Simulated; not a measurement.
**Run report: EuF2, single-point calculation (part 1 of 2)**

System: EuF2 (3 atoms in the cell).
Method: DFT PBE+U, scalar-relativistic, plane waves, PAW, Ueff = 4 eV on Eu f.

It belongs to a series of runs on one base structure; here: flat spin spiral, q = 0.5 U. Figures and captions count atoms from 1; the log counts them from 0 in places.

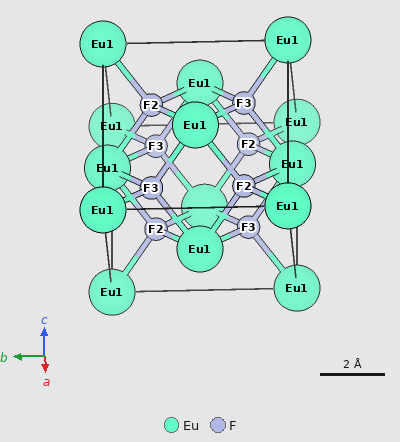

The structure (ball-and-stick view of the cell 4 times as large as that of the calculation, set on its symmetry axes, seen at an oblique angle; atoms are numbered from 1 in the order of the input). An atom can appear more than once, as a periodic image. Near neighbours in the periodic cell (some may lie outside the picture): Eu has 8 F at 2.51 Å; F has 4 Eu at 2.51 Å.

### Input file
```yaml
crystal:
  lattice:
    - [0.0, 2.897999016, 2.897999016]
    - [2.897999016, 0.0, 2.897999016]
    - [2.897999016, 2.897999016, 0.0]
  atoms:
    - { symbol: Eu, position: [0.0, 0.0, 0.0], spin: 7.44, spin_axis: [1.0, 0.0, 0.0] }
    - { symbol: F, position: [0.25, 0.25, 0.25] }
    - { symbol: F, position: [0.75, 0.75, 0.75] }
basis:
  ecutwfc: 420
  ecutrho_ratio: 4
kpoints:
  mp_grid: { grid: [8, 8, 8] }
hamiltonian:
  xc: pbe
  hubbard: { sites: [{ species: Eu, l: f, u_eff: 4.0 }] }
scf:
  occupations: { method: gaussian, width: 0.05 }
  lower_state_search: "off"
output:
  forces: true
  stress: false
  eigenvalues: true
  populations: true
  hubbard: { sites: [{ species: Eu, l: f }] }
magnetization:
  noncollinear: true
  spin_orbit: false
  spin_spiral: { q: [0.3125, 0.125, 0.3125] }
```

Launched with:
```bash
dft run input.yaml --threads 4 --pin off --max-ram 9216MiB --backend cpu --events-out ev --progress --plain --runs-dir out
```

### Log
```
Warning: magnetization.spin_spiral: disabling space-group detection — beside a Hubbard shell, its report or a lock it is not worked out which of the operations that keep the spiral keep those too, and one that does not would average them into another order's, and files of the run's orbitals state none, so no spatial operation reduces the k-mesh or symmetrises the density; of a planar spiral with no Hubbard correction or report and no files of its own orbitals, on a mesh that holds points beside their negatives, k and −k, whose spinors are each other's conjugates with the components exchanged, are solved as one point, and the moment along z is held at nought; crystal.symmetry.detect: false solves the whole mesh
Eu: projections on atomic orbitals take those of the free atom [Kr 4d10] 4f7 5s2 5p6 5d0 6s2, of charge +0.00 (hamiltonian.pseudopotentials.projection_atoms); the dataset's partial waves leave at most 1.0e-3 of an orbital's norm unspanned inside its sphere
F: projections on atomic orbitals take those of the free atom [He] 2s2 2p5, of charge +0.00 (hamiltonian.pseudopotentials.projection_atoms); the dataset's partial waves leave at most 1.6e-8 of an orbital's norm unspanned inside its sphere
band count auto-derived: 46, from the close of a first SCF at 40 (N_el = 31.0; filled up to band 31; 40 by the electrons, moments and atoms)
Engine: dft, x86_64-unknown-linux-gnu
Pseudopotentials: kind: paw
Pseudopotential: Eu, paw, valence charge 17, recommended cutoff 420 eV (normal), Eu.paw
Pseudopotential: F, paw, valence charge 7, recommended cutoff 420 eV (normal), F.paw
Functional definition: PBE
  parameter kappa = 0.804
  parameter beta = 0.06672455060314922
  exchange = pbe_x(kappa = kappa, mu = beta*pi^2/3)
  correlation = pbe_c(beta = beta)
Crystal: 3 atoms, lattice volume = 48.677 Å³
Basis set: ecut = 420 eV, 941 PW (Γ), exchange–correlation on 60×60×60 points (8 copies of the dense FFT grid, shifted against one another)
Bands: 40, of which v1, the nominal top of the filled ones, is band 31 counted from 1 (30 counted from 0)
Symmetry: 1 space group operations
k-points: 512
Spin spiral: q = (0.3125, 0.125, 0.3125) of the reciprocal vectors; moments are told in the frame that turns with it, a site's in that at the site
Non-local potential: Eu, projectors of the file, l = 0: 3, l = 1: 2, l = 2: 2, l = 3: 3
Non-local potential: F, projectors of the file, l = 0: 2, l = 1: 2, l = 2: 1
PAW form: soft (Blöchl's): semilocal exchange-correlation on the pseudo side does not see the compensation charge
PAW one-centre angular grid: Eu, 590 points (default); XC on 64 Gauss nodes
PAW one-centre angular grid: F, 110 points (default); XC on 64 Gauss nodes
Initial density: superposition of atomic densities (chi_scale 0.1, normalization cell)
Starting moments: Σ|m| = 7.44 μB on 1 of 3 sites
Initial wavefunctions: pseudopotential atomic-orbital guess
Functional: x = pbe(κ = 0.804, μ = 0.2195149727645171), c = pbe(β = 0.06672455060314922)
SCF iter   1: F=—  HF=-10388.009868 eV  |F-HF|=—  |Δ(HF+E_count)|=         —  Δρ=4.96e-1  dr2=6.14e0  dr2_m=2.77e1  ethr=3.10e-3  |M|=6.91e0 ∫|m|=7.14e0 μB  |m|>n=0.0e0 m-floor=0.0e0 τ_xc=9.0e-2 mc-row=0.0e0  β_m=1.00  ⟨swp⟩=6.2  Hψ=89540  notcnv=0
preconditioner: auto → none  [insulator: Δε(μ)=4.254 eV  Ē_g=15.188 eV  σ=0.050 eV  W_gap=1.00  n_scr=14 (ndim 8)  ℏωp=28.7 eV  f_vac=0.000  D(μ)=0.00/eV (n_scr^D=0)  ε∞_Penn≈4.6]
SCF iter   2: F=—  HF=-10380.764368 eV  |F-HF|=—  |Δ(HF+E_count)|=    7.25e0  Δρ=6.27e-2  dr2=5.99e-1  dr2_m=5.84e-1  ethr=3.10e-3  |M|=6.87e0 ∫|m|=7.09e0 μB  |m|>n=2.7e-3 m-floor=2.8e-3 τ_xc=2.6e-1 mc-row=2.8e-3  β_m=1.00  ⟨swp⟩=5.5  Hψ=68221  notcnv=0  defer=1290
SCF iter   3: F=—  HF=-10383.378034 eV  |F-HF|=—  |Δ(HF+E_count)|=    2.61e0  Δρ=2.47e-2  dr2=1.27e-1  dr2_m=8.00e-2  ethr=1.93e-3  |M|=6.87e0 ∫|m|=7.07e0 μB  |m|>n=1.7e-3 m-floor=1.7e-3 τ_xc=2.0e-1 mc-row=1.7e-3  β_m=0.30  ⟨swp⟩=4.4  Hψ=40127  notcnv=0  defer=1288
SCF iter   4: F=—  HF=-10386.029898 eV  |F-HF|=—  |Δ(HF+E_count)|=    2.65e0  Δρ=1.69e-2  dr2=4.94e-3  dr2_m=4.38e-2  ethr=4.11e-4  |M|=6.87e0 ∫|m|=7.05e0 μB  |m|>n=6.3e-4 m-floor=6.3e-4 τ_xc=1.5e-1 mc-row=6.3e-4  β_m=0.30  ⟨swp⟩=5.1  Hψ=50330  notcnv=0  defer=908
Mixer restart at iter 4: flushing history
spin-set hold released at iteration 4 (site moments contracting): the magnetisation degrees of freedom join the quasi-Newton model from the next iteration; the mixer history was flushed
SCF iter   5: F=—  HF=-10387.540049 eV  |F-HF|=—  |Δ(HF+E_count)|=    1.51e0  Δρ=1.21e-2  dr2=3.87e-3  dr2_m=2.66e-2  ethr=1.59e-5  |M|=6.87e0 ∫|m|=7.05e0 μB  |m|>n=0.0e0 m-floor=0.0e0 τ_xc=1.1e-1 mc-row=0.0e0  β_m=0.65  ⟨swp⟩=3.0  Hψ=57464  notcnv=0  defer=904
SCF iter   6: F=—  HF=-10388.894567 eV  |F-HF|=—  |Δ(HF+E_count)|=    1.35e0  Δρ=1.86e-2  dr2=1.43e-1  dr2_m=2.67e-2  ethr=1.25e-5  |M|=6.87e0 ∫|m|=7.03e0 μB  |m|>n=0.0e0 m-floor=0.0e0 τ_xc=6.5e-3 mc-row=0.0e0  β_m=0.49  ⟨swp⟩=5.6  Hψ=85133  notcnv=0  defer=912
SCF iter   7: F=—  HF=-10388.832787 eV  |F-HF|=—  |Δ(HF+E_count)|=   6.18e-2  Δρ=4.84e-3  dr2=3.76e-4  dr2_m=2.67e-3  ethr=1.25e-5  |M|=6.88e0 ∫|m|=7.04e0 μB  |m|>n=0.0e0 m-floor=0.0e0 τ_xc=7.3e-3 mc-row=0.0e0  β_m=0.65  ⟨swp⟩=4.0  Hψ=62007  notcnv=0  defer=912
SCF iter   8: F=—  HF=-10388.835892 eV  |F-HF|=—  |Δ(HF+E_count)|=   3.11e-3  Δρ=1.77e-3  dr2=9.08e-4  dr2_m=1.89e-4  ethr=1.21e-6  |M|=6.88e0 ∫|m|=7.04e0 μB  |m|>n=0.0e0 m-floor=0.0e0 τ_xc=6.2e-3 mc-row=0.0e0  β_m=0.60  ⟨swp⟩=2.0  Hψ=40891  notcnv=0  defer=912
SCF iter   9: F=—  HF=-10388.835788 eV  |F-HF|=—  |Δ(HF+E_count)|=   1.04e-4  Δρ=5.77e-4  dr2=8.73e-5  dr2_m=3.88e-5  ethr=1.21e-6  |M|=6.88e0 ∫|m|=7.04e0 μB  |m|>n=0.0e0 m-floor=0.0e0 τ_xc=6.1e-3 mc-row=0.0e0  β_m=0.54  ⟨swp⟩=2.3  Hψ=35863  notcnv=0  defer=912
SCF iter  10: F=—  HF=-10388.835780 eV  |F-HF|=—  |Δ(HF+E_count)|=   8.63e-6  Δρ=1.36e-4  dr2=1.59e-6  dr2_m=2.40e-6  ethr=2.82e-7  |M|=6.88e0 ∫|m|=7.04e0 μB  |m|>n=0.0e0 m-floor=0.0e0 τ_xc=6.1e-3 mc-row=0.0e0  β_m=0.77  ⟨swp⟩=2.0  Hψ=27672  notcnv=0  defer=912
SCF iter  11: F=-10388.835781 eV  HF=-10388.835781 eV  |F-HF|=5.73e-8  |Δ(HF+E_count)|=   1.65e-6  Δρ=1.35e-5  dr2=9.16e-8  dr2_m=2.91e-8  ethr=3.23e-10  |M|=6.88e0 ∫|m|=7.04e0 μB  |m|>n=0.0e0 m-floor=0.0e0 τ_xc=6.1e-3 mc-row=0.0e0  ⟨swp⟩=25.4  Hψ=205890  notcnv=0
SCF 1, on 40 bands, converged in 11 iterations: F = -10388.835781 eV; the run's SCF on all bands comes behind
  greatest PAW one-centre occupation: 0.987 electrons in one spin orbital (limit 2), on the Eu atom at site 0 (counted from 0), in its partial waves of l = 0
The result of the SCF on 40 bands, without a stress, told ahead of the SCF on all bands, whose result is the run's:
SCF converged after 11 iterations
Magnetization: |M| = 6.8775 μB,  M = (+6.8775, -0.0000, +0.0000) μB
Absolute magnetization: 7.0405 μB (∫|m|, with the PAW one-centre terms)
  site 0: m = (+6.7614, -0.0000, +0.0000) μB, |m| = 6.7614 μB  (R = 1.04 Å)
  site 1: m = (-0.0022, -0.0001, -0.0000) μB, |m| = 0.0022 μB  (R = 1.04 Å)
  site 2: m = (-0.0022, +0.0001, -0.0000) μB, |m| = 0.0022 μB  (R = 1.04 Å)
Free energy (F): -10388.835781 eV
Harris-Foulkes:  -10388.835781 eV  (|F-HF|=5.73e-8)
Internal energy: -10388.835781 eV  (E = F + TS)
E sigma→0 (E₀):  -10388.835781 eV
Fermi energy:    10.926009 eV
--- Per-component energies (eV) ---
  E_band       = -41.958561
  E_kinetic    = 764.562098
  E_local      = -3029.816355  (includes V_loc(G=0)·N_el)
  E_nonlocal   = 631.537684
  E_hartree    = 1188.144433
  E_xc         = -337.312843
  E_vxc        = -408.066057  (∫ρ·V_xc dr)
  E_hubbard    = 0.068478  (on-site DFT+U / exact-exchange correction)
  E_vhub       = -13.886897  (the Hubbard potential's part of the band-sum identity)
  E_paw        = -6795.089261  (= ΣΔE_a)
  E_vpaw       = -362.597890  (= ΣTr[D̂ρ^β])
  E_aug_tail   = 0.004178  (compensation charges beyond the density's cutoff)
  E_ewald      = -2810.934192
  E_smearing   = -0.000000  (= −TS)
  E_closure    = 0.000000  (closes the sum)
  Σ components = -10388.835781   (vs F -10388.835781, Δ=0.00e0)
--- Forces (eV/Å), atoms counted from 1 ---
  atom   1  Eu     0.00000002     0.00000003     0.00000000
  atom   2  F      0.00003103     0.00001729     0.00003115
  atom   3  F     -0.00003107    -0.00001732    -0.00003114
  max |Σ_I F_I| component: 2.09e-8 eV/Å
--- Band table (eV; the first three rows and the last of 512) ---
  k-point 0: bands = ["-29.9357", "-26.8157", "-14.5175", "-14.5083", "-14.0981", "-14.0829", "-8.7920", "-8.7885", "-8.7014", "-6.4652", "-6.4620", "-6.3771", "3.2465", "3.2472", "3.2744", "3.2775", "3.3810", "3.4137", "4.4146", "4.4771", "4.7396", "4.7481", "4.8418", "4.8525", "9.8010", "9.8227", "9.8262", "9.8661", "9.8826", "9.8865", "9.9034", "12.2307", "12.5159", "14.2111", "14.4815", "15.1430", "15.4933", "16.6590", "17.0072", "17.0105"]
  k-point 1: bands = ["-29.9320", "-26.8096", "-14.5466", "-14.5037", "-14.1462", "-14.0834", "-8.7976", "-8.7704", "-8.7087", "-6.4747", "-6.4528", "-6.3902", "3.2351", "3.2404", "3.3362", "3.3897", "3.4240", "3.7093", "4.1181", "4.5683", "4.6700", "4.7413", "4.8068", "4.8348", "9.7996", "9.8178", "9.8211", "9.8537", "9.8683", "9.8811", "9.9102", "12.2228", "13.1139", "14.2606", "14.4551", "15.1914", "15.4862", "16.4934", "16.8935", "16.9939"]
```

Timing: the PBE+U single point behind this (3 atoms in its input) took 71 s of wall time on 4 threads of AMD EPYC 9R45 (Zen 5), with a peak memory of 3.2 GiB. The host was shared, so the time is rough. The program was a development build.
